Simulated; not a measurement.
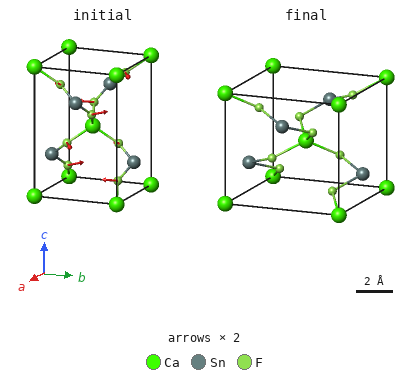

The structure of crystalline CaSnF4 (built on the VBO4-82 type type) before (left) and after (right) a relaxation, at one scale. The red arrows give the displacements (the part carried along by the change of the cell is left out), magnified 2 times.

The picture is a ball-and-stick view of the conventional cell (2 times the calculation's cell), seen slightly off an axis. Lengths and directions refer to the drawn axes.

All numbers below come from DFT, PBEsol, plane waves, PAW. (plane-wave cutoff 420 eV; k-point mesh 6 × 6 × 6; occupations fermi dirac; smearing width 0.03 eV; no spin polarisation; cell and atoms relaxed; force threshold 0.01 eV/Å; at most 120 steps)

> Describe what moved and what it gained.

The run was cut off at its time limit before the relaxation converged, so the last structure is only a point on the way. The largest moves relative to the cell, 0.48 Å, are those of F atoms. Sn and Ca stay in place. The drawn cell changes as follows: a = b 4.986 → 6.904 Å (+38.5 %), c 7.457 → 6.369 Å (−14.6 %); the volume changes by +63.8 %. Some distances before and after: F–Sn 1.506 → 2.237 Å, Ca–Sn 3.113 → 3.802 Å, Ca–F 1.764 → 2.144 Å. Bond angles that change, for instance: F–Sn–F 110.3° → 145.1°, Ca–F–Sn 144.2° → 120.4°, F–Ca–F 110.7° → 129.1°. The space group stays I-4 (No. 82). Over 39 accepted moves (48 points after the start) the energy falls by 5283 meV per atom. Largest force component: 19 eV/Å at the start, 0.0063 eV/Å at the end. The pressure goes from 159.50 to 0.14 GPa. The line search rejected the trial steps at points 13, 14, 34 of the run. At 6 points the geometry stayed and the basis and grid were re-selected for the new cell (energy shift of 49.9 meV per atom at most each time). The run took 9.3 min on 2 threads of Intel(R) Xeon(R) Processor @ 2.50GHz (Skylake/Cascade Lake), with other jobs on the host, peak memory 0.49 GiB.
